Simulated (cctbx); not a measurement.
# Structure factors of ScPd₃: free atoms against the crystal

ScPd₃, cubic, space group Pm3̄m (No. 221); a = 4.002 Å. Static structure factors of the conventional cell, from a PBE density from GPAW (a 450 eV cutoff and 6 × 6 × 6 k-points), are set against those of free spherical atoms at the same places. The geometry is the one relaxed with PBE. The right panel gives the relative changes of the structure factors for X-rays and for electrons, without the weakest reflections.

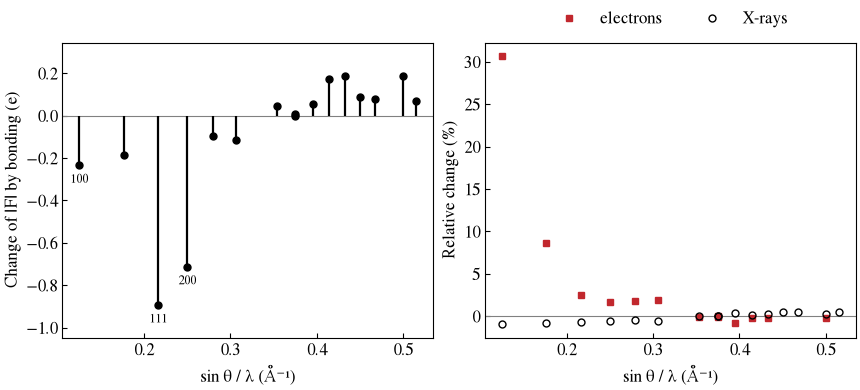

Among the reflections shown the largest change is on 111: |F| goes from 123.30 to 122.41 e, a change of −0.7 %. Past 0.35 Å⁻¹ no reflection shown changes by more than 0.19 e. Bonding rearranges the outer electrons, which are spread out and therefore scatter to small angles alone. Electrons feel the nuclei and the electrons together, and at low angles the two nearly cancel, so the same change of density weighs more: for electrons the structure factor of 100 changes by 30.7 %, for X-rays by −1.0 %.

| reflection | d (Å) | free atoms (e) | crystal (e) | change (e) |
| --- | --- | --- | --- | --- |
| 100 | 4.002 | 24.24 | 24.01 | −0.233 |
| 110 | 2.830 | 22.84 | 22.66 | −0.185 |
| 111 | 2.310 | 123.30 | 122.41 | −0.892 |
| 200 | 2.001 | 116.49 | 115.78 | −0.712 |
| 210 | 1.790 | 19.68 | 19.58 | −0.094 |
| 211 | 1.634 | 18.95 | 18.84 | −0.113 |
| 220 | 1.415 | 98.07 | 98.11 | 0.044 |
| 221 | 1.334 | 17.30 | 17.30 | 0.007 |

The structure is taken as given: this run doesn't tell whether it is the form that the compound takes at room conditions.

Values given without a source come from calculations.

Measured cost of this study's runs, whether or not they are used above (ScPd3), on shared hosts:

| program | run | level | atoms | k-mesh | cutoff | hardware | wall time |
| --- | --- | --- | --- | --- | --- | --- | --- |
| GPAW | SCF and density | PBE | 4 | 6×6×6 | 450 eV | 4 MPI ranks of Arm Neoverse N1 | 22 s |
| cctbx | structure factors | – | – | – | – | 1 thread of Arm Neoverse N1 | 0.41 s |

Each time is that of one step. Some steps read the files of earlier runs, which need not all be listed here.
